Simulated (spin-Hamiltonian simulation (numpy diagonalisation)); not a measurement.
# Zero-field µSR signal of a muon near ¹⁹F

Without an applied field, a muon's spin precesses in the fields of nearby nuclear moments. The curve is computed for a muon at rest with two ¹⁹F nuclei on opposite sides, both 1.13 Å away, averaged over a powder.

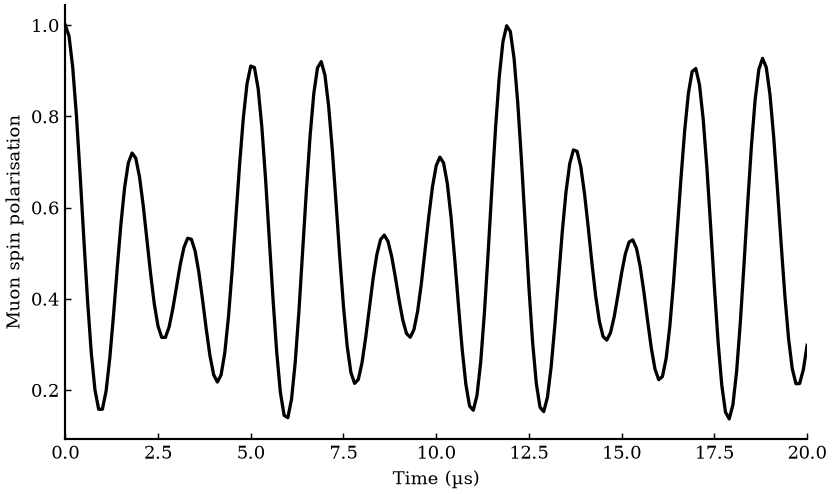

The polarisation first falls to 0.16 at 0.9 µs. The beat pattern contains several frequencies, the strongest near 0.59 and 0.42 MHz. They scale with the dipolar frequency (μ₀/4π) h γ_μ γ_n / r³, 0.247 MHz for the ¹⁹F nuclei, and so with 1/r³: with all distances 1 % longer the oscillation would be about 3 % slower. For this arrangement of nuclei a share of 0.49 doesn't oscillate.
